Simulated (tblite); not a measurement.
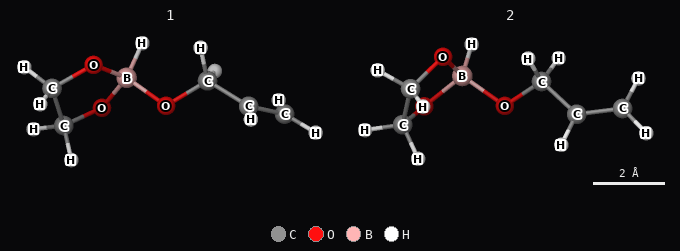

Two geometries of C5H10BO3 (charge −1), drawn at one scale. One is the start of a relaxation, the other its converged end. The picture is a ball-and-stick view, seen at a tilt.

Theory: tblite 0.8.0, GFN2-xTB geometry optimisation, gas phase. 

Which geometry has the lower energy?

Structure 2 is the relaxed one. After 141 geometry steps the energy has fallen by 52.7 kJ/mol. The atom that moves furthest after the best rigid fit is an H atom (1.42 Å). By element the largest moves are H 1.42 Å, O 0.96 Å, B 0.73 Å, C 0.65 Å. Some distances before and after: B–O 1.459 → 1.513 Å, C–C 1.360 → 1.322 Å, B–O 1.479 → 1.512 Å, C–C 1.522 → 1.552 Å. Among the angles between lasting bonds that change: C–C–H 122.5° → 113.9°, H–C–H 124.0° → 116.1°, C–C–C 117.7° → 125.6°. Among other motions, torsion angles change about B–O by about 50°, C–O by about 25°, C–C by about 20°. Cost: 0.97 s on 1 thread of Arm Neoverse V1, with other jobs on the host.
